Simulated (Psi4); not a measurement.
**MP2/6-31G(d) (spherical functions) run of C4H10S (isobutyl mercaptan)**

What is the energy change on altering one bond length of C4H10S (isobutyl mercaptan) at MP2/6-31G* (spherical functions)? 

Program for the calculation: Psi4 1.11.

1 further run of the same task is left out (set aside as unsound or not needed).

### Step 1. The structure to begin with

C4H10S: 15 atoms, total charge 0, spin state singlet. SMILES: `CC(C)CS`. Geometry: relaxed at PBE0-D4/def2-TZVP. This is one conformer, not always the lowest.

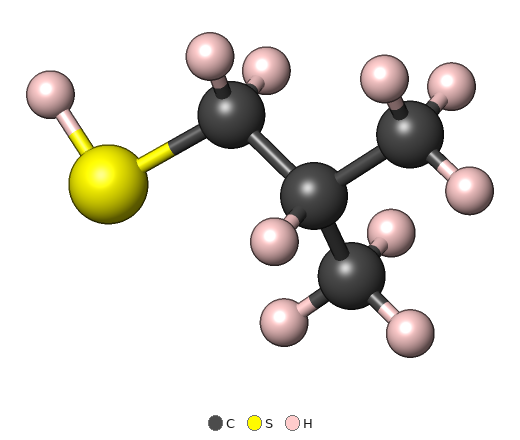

Viewed from a chosen angle; carbon dark grey, sulfur yellow, hydrogen pink.

### Step 2. A single-point energy at MP2/6-31G(d) (spherical functions)

Input file job.py:

```python
import psi4

psi4.set_memory(1600000000)
psi4.set_num_threads(1)
psi4.core.set_output_file('output.dat', False)

molecule = psi4.geometry("""
0 1
C     -1.056000    -0.674500     0.878000
C      0.232300    -0.022700     0.397700
C      1.263900    -1.075300     0.015900
C     -0.002200     0.908500    -0.785200
S     -1.078400     2.294700    -0.308900
H     -1.799000     0.064600     1.183900
H     -1.499300    -1.281100     0.081800
H     -0.862800    -1.330600     1.729900
H      0.643000     0.580300     1.217100
H      2.207500    -0.619700    -0.294600
H      0.900500    -1.693400    -0.811100
H      1.472000    -1.739200     0.858200
H      0.951100     1.311200    -1.132100
H     -0.465300     0.354500    -1.606500
H     -0.981000     2.972600    -1.462400
symmetry c1
""")

options = {'basis': '6-31G*', 'puream': True, 'e_convergence': 1e-09, 'd_convergence': 1e-08, 'scf_type': 'pk', 'num_frozen_docc': 9, 'mp2_type': 'conv'}
psi4.set_options(options)

e = psi4.energy("mp2")
print('E =', round(e, 9))
```

The run is started by

```sh
$ python job.py
```

output.dat:

```text
[...]
  Running in c1 symmetry.
[...]
  Nuclear repulsion =  235.629546044364105
[...]
  Multiplicity = 1
[...]
  Nalpha       = 25
  Nbeta        = 25
[...]
    Number of basis functions: 94
[...]
   @RHF iter   1:  -554.67933917335290   -5.49413e-01   4.32387e-03 ADIIS/DIIS
[...]
   @RHF iter  11:  -554.80096132063488   -1.23919e-11   8.95634e-09 DIIS
[...]
    Orbital Energies [Eh]
    ---------------------
    Doubly Occupied:
       1A    -91.926636     2A    -11.254324     3A    -11.234377
       4A    -11.215935     5A    -11.210461     6A     -8.944316
       7A     -6.626594     8A     -6.624968     9A     -6.622685
      10A     -1.109692    11A     -1.005476    12A     -0.935788
      13A     -0.871968    14A     -0.771975    15A     -0.645478
      16A     -0.617752    17A     -0.594761    18A     -0.562561
      19A     -0.540869    20A     -0.526829    21A     -0.490620
      22A     -0.473469    23A     -0.470073    24A     -0.441332
      25A     -0.350727
[...]
  @RHF Final Energy:  -554.80096132063488
   => Energetics <=
    Nuclear Repulsion Energy =            235.6295460443641048
    One-Electron Energy =               -1228.7216807705030988
    Two-Electron Energy =                 438.2911734055040824
    Total Energy =                       -554.8009613206348831
[...]
 Multipole Moments:
 ------------------------------------------------------------------------------------
     Multipole            Electronic (a.u.)      Nuclear  (a.u.)        Total (a.u.)
 ------------------------------------------------------------------------------------
 L = 1.  Multiply by 2.5417464519 to convert [e a0] to [Debye]
 Dipole X            :         -3.0682771            3.4939736            0.4256965
 Dipole Y            :          7.2932367           -7.6655272           -0.3722905
 Dipole Z            :         -0.5785188            0.1922502           -0.3862685
 Magnitude           :                                                    0.6848512
[...]
	SCS-MP2 Total Energy (a.u.)        :  -555.44262107462350
	SOS-MP2 Total Energy (a.u.)        :  -555.39196816853064
	SCSN-MP2 Total Energy (a.u.)       :  -555.06840866480536
[...]
	SOS-PI-MP2 Total Energy (a.u.)     :  -555.49046930984662
[...]
	MP2 Total Energy (a.u.)            :  -555.44542574549348
[...]
```

The script printed:

```text
E = -555.445425745
```

Run time: 6 s. Hardware: 1 thread of Intel Xeon 6975P-C (Granite Rapids), shared host; peak memory 0.52 GiB.

### Step 3. The distorted shape, same level

Input file calc.inp:

```
memory 1600 MB

molecule {
  0 1
  C
  C 1 R2
  C 2 R3 1 A3
  C 2 R4 1 A4 3 D4
  S 4 R5 2 A5 1 D5
  H 1 R6 2 A6 3 D6
  H 1 R7 6 A7 2 D7
  H 1 R8 6 A8 7 D8
  H 2 R9 1 A9 6 D9
  H 3 R10 2 A10 9 D10
  H 3 R11 10 A11 2 D11
  H 3 R12 10 A12 11 D12
  H 4 R13 2 A13 9 D13
  H 4 R14 13 A14 2 D14
  H 5 R15 4 A15 13 D15

  R2 = 1.521594
  R3 = 1.522477
  A3 = 110.89703
  R4 = 1.523606
  A4 = 112.12113
  D4 = 122.61412
  R5 = 1.818411
  A5 = 110.7103
  D5 = 63.22245
  R6 = 1.091738
  A6 = 112.00355
  D6 = 178.36156
  R7 = 1.09472
  A7 = 107.65769
  D7 = -121.70345
  R8 = 1.092487
  A8 = 107.96502
  D8 = -116.1536
  R9 = 1.2617
  A9 = 108.45937
  D9 = 59.58607
  R10 = 1.092869
  A10 = 111.59598
  D10 = -58.93485
  R11 = 1.094548
  A11 = 107.90341
  D11 = 121.94072
  R12 = 1.092492
  A12 = 107.93406
  D12 = 116.02732
  R13 = 1.091461
  A13 = 109.74459
  D13 = 63.94022
  R14 = 1.093577
  A14 = 108.54688
  D14 = -119.99476
  R15 = 1.341491
  A15 = 96.7205
  D15 = 53.45594
  symmetry c1
  no_reorient
  no_com
}

set globals {
  basis 6-31G*
  puream true
  e_convergence 1e-09
  d_convergence 1e-08
  scf_type pk
  num_frozen_docc 9
  mp2_type conv
}

energy_value, wavefunction = energy("mp2", return_wfn=True)
```

The run is started by

```sh
$ psi4 -i calc.inp -o calc.out -n 1
```

calc.out:

```text
[...]
  Running in c1 symmetry.
[...]
  Nuclear repulsion =  234.894035354318277
[...]
  Multiplicity = 1
[...]
  Nalpha       = 25
  Nbeta        = 25
[...]
    Number of basis functions: 94
[...]
   @RHF iter   1:  -554.66387277022420   -6.38552e-01   4.32283e-03 DIIS/ADIIS
[...]
   @RHF iter  12:  -554.78679624814367   -3.63798e-12   3.57998e-09 DIIS
[...]
    Orbital Energies [Eh]
    ---------------------
    Doubly Occupied:
       1A    -91.926890     2A    -11.256248     3A    -11.253826
       4A    -11.217805     5A    -11.212470     6A     -8.944520
       7A     -6.626785     8A     -6.625166     9A     -6.622868
      10A     -1.106903    11A     -1.005560    12A     -0.937391
      13A     -0.872309    14A     -0.755143    15A     -0.640838
      16A     -0.619041    17A     -0.595248    18A     -0.562583
      19A     -0.541960    20A     -0.527794    21A     -0.491552
      22A     -0.473010    23A     -0.454113    24A     -0.439338
      25A     -0.350869
[...]
  @RHF Final Energy:  -554.78679624814367
   => Energetics <=
    Nuclear Repulsion Energy =            234.8940353543182766
    One-Electron Energy =               -1227.2412001356569817
    Two-Electron Energy =                 437.5603685331950601
    Total Energy =                       -554.7867962481436734
[...]
 Multipole Moments:
 ------------------------------------------------------------------------------------
     Multipole            Electronic (a.u.)      Nuclear  (a.u.)        Total (a.u.)
 ------------------------------------------------------------------------------------
 L = 1.  Multiply by 2.5417464519 to convert [e a0] to [Debye]
 Dipole X            :          1.7734047           -1.4992569            0.2741478
 Dipole Y            :          7.6441014           -8.2402785           -0.5961771
 Dipole Z            :          0.6402666           -0.3427031            0.2975635
 Magnitude           :                                                    0.7205055
[...]
	SCS-MP2 Total Energy (a.u.)        :  -555.43100213014407
	SOS-MP2 Total Energy (a.u.)        :  -555.38028859623034
	SCSN-MP2 Total Energy (a.u.)       :  -555.05456370720799
[...]
	SOS-PI-MP2 Total Energy (a.u.)     :  -555.47920398757810
[...]
	MP2 Total Energy (a.u.)            :  -555.43351380662364
[...]
```

It took 6 s on 1 thread of Intel Xeon 6975P-C (Granite Rapids), shared host; peak memory 0.52 GiB.

### Step 4. Summary of results

Level: MP2/6-31G* (spherical functions), 9 core orbitals frozen.

```
                                                         quantity          value
                                        first shape: total energy  -555.44543 Eh
                 first shape: HOMO energy (Hartree–Fock orbitals)       -9.54 eV
                 first shape: LUMO energy (Hartree–Fock orbitals)        4.83 eV
               first shape: HOMO–LUMO gap (Hartree–Fock orbitals)       14.37 eV
         first shape: correlation energy (9 core orbitals frozen)     -644.5 mEh
                                    distorted shape: total energy  -555.43351 Eh
             distorted shape: HOMO energy (Hartree–Fock orbitals)       -9.55 eV
             distorted shape: LUMO energy (Hartree–Fock orbitals)        4.81 eV
           distorted shape: HOMO–LUMO gap (Hartree–Fock orbitals)       14.36 eV
     distorted shape: correlation energy (9 core orbitals frozen)     -646.7 mEh
energy change with the C2–H9 bond stretched from 1.097 to 1.262 Å       0.324 eV
```

In words: With the C2–H9 bond stretched from 1.097 to 1.262 Å the energy rises by 0.32 eV (7.5 kcal/mol). The first shape isn't relaxed at this level, so the change isn't measured from a minimum.
